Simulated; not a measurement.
# Vibrational modes of LaAs

LaAs, hexagonal, space group P6₃/mmc (No. 194); a = 5.146 Å and c = 6.072 Å. The arrows show how the atoms move in two of the vibrations at the zone centre; half a period later all arrows turn round. Modes computed with PBEsol from force constants that density-functional perturbation theory gave on 3 × 3 × 2 wavevectors, at the computed lattice constants.

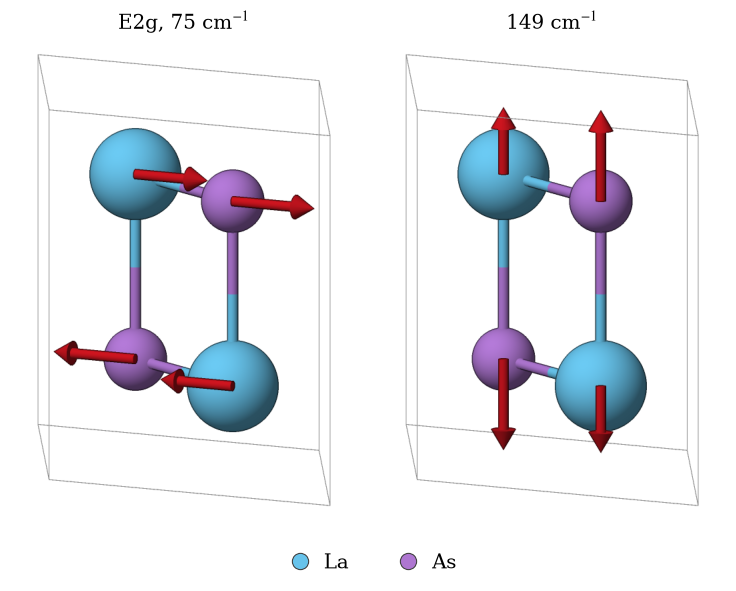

The E2g mode at 75 cm⁻¹ is twofold, so the motion can also point elsewhere; in it La has 59 % of the kinetic energy. It absorbs no infrared light. The mode at 149 cm⁻¹: La has 50 % of the kinetic energy. It absorbs no infrared light.

This is a hypothetical crystal: its structure was drawn up for calculations, not measured.

Cost of the run (DFPT phonons, PBEsol, LaAs, 4 atoms, k-mesh 9×9×8, cutoff 420 eV, q-mesh 3×3×2): 17 min of wall time on 4 threads of Arm Neoverse V1, shared host.
